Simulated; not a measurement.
# States across NbB₂/AlN/Mg

The density of states of NbB₂/AlN/Mg, layer by layer along the current (PBE). Dotted lines bound the barrier, the dashed one is the Fermi level; the scale's end colour stands for higher values too. The parts are NbB2 AlB2 (0001), AlN zinc blende (111) and Mg hcp (0001). To fit on one net, parts of the stack are strained in the plane by up to 2.5 %. The stack stands between vacuum, so its outermost layers are free surfaces. The barrier is polar; its N face lies on the left electrode.

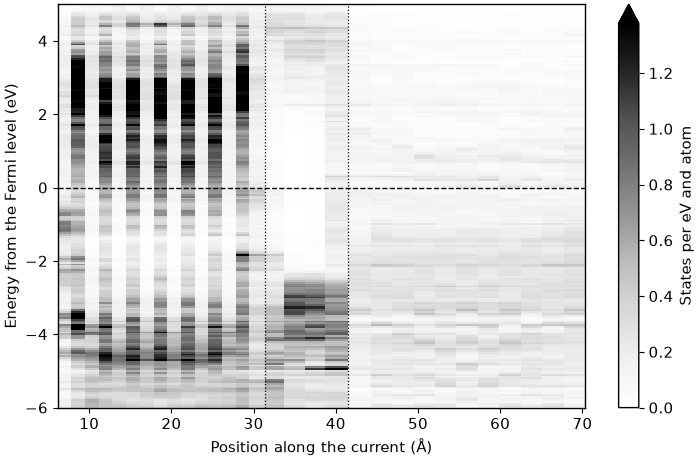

Within 0.15 eV of the Fermi level the layers inside the left electrode have 0.39 to 0.74 (Nb) and 0.078 to 0.13 (B) states per eV and atom and those inside the right one 0.071 to 0.17; the barrier's first layer has 0.088 (Al/N), its last one 0.16 (Al/N), and those between them about 0.011. States of a metal reach a little way into an insulator beside it; here few of them are left in the middle.

Values given without a source come from calculations.

The run (SCF, transmission and DOS, PBE, Mg11Nb7Al4B16N4, 42 atoms, k-mesh 12×12×1, cutoff 420 eV) took 2.1 min on 4 threads of Intel Xeon Platinum 8223CL at 3.00GHz (Skylake/Cascade Lake), shared host.
